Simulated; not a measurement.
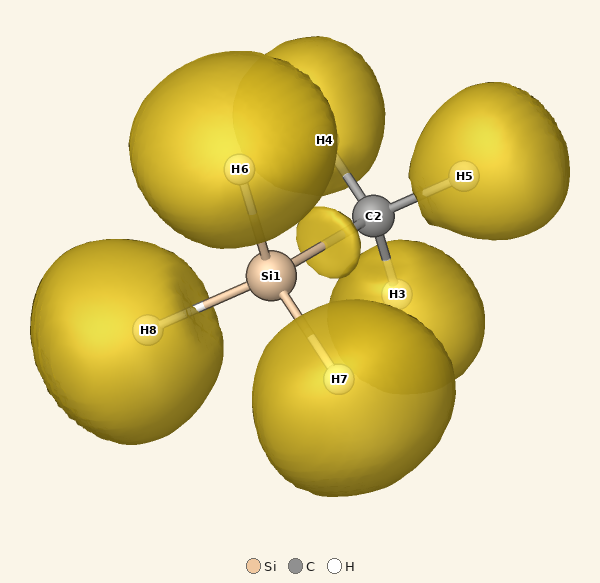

CH6Si. Isosurface of the ELF at 0.9 (yellow), seen at an oblique angle. Core shells and regions of very low density are left out.

All numbers below come from RKS LDA/cc-pVDZ.

The calculation's input:

```
crystal:
  periodic: [false, false, false]
  atoms:
    - { symbol: Si, position_ang: [0.0, 0.0, 0.0] }
    - { symbol: C, position_ang: [0.0, 0.0, 1.87] }
    - { symbol: H, position_ang: [-0.9996, -0.3092, 2.2405] }
    - { symbol: H, position_ang: [0.7676, -0.7111, 2.2405] }
    - { symbol: H, position_ang: [0.232, 1.0203, 2.2405] }
    - { symbol: H, position_ang: [1.3768, 0.0, -0.4862] }
    - { symbol: H, position_ang: [-0.6877, 1.1914, -0.4862] }
    - { symbol: H, position_ang: [-0.6877, -1.1914, -0.4862] }
basis:
  gaussian: { orbitals: cc-pVDZ }
hamiltonian:
  xc: lda
relax:
  f_tol: 0.02
  max_steps: 40
output:
  orbitals: {}
```

Launched as:

```sh
dft run input.yaml --threads 1 --pin off --max-ram 2048MiB --backend cpu --events-out ev --progress --plain --runs-dir out
```

The fields are those of the run's last geometry, not of the input's.

**What do the ELF domains correspond to?**

The surface consists of one region between bonded C–Si atoms (shared pairs) and six regions around hydrogen nuclei.

Values along some short contacts:
C–Si (1.88 Å): the ELF peaks at about 0.95 between the atoms: a shared electron pair. C–H (1.11 Å): the ELF climbs to about 1 towards the hydrogen, as it does in any bond to H (a covalent bond by its length).

Run time: the LDA/cc-pVDZ relaxation behind this (8 atoms in its input) took 5.8 s of wall time on one thread of Arm Neoverse V2, with a peak memory of 0.1 GiB. The host was shared, and the program was a development build.
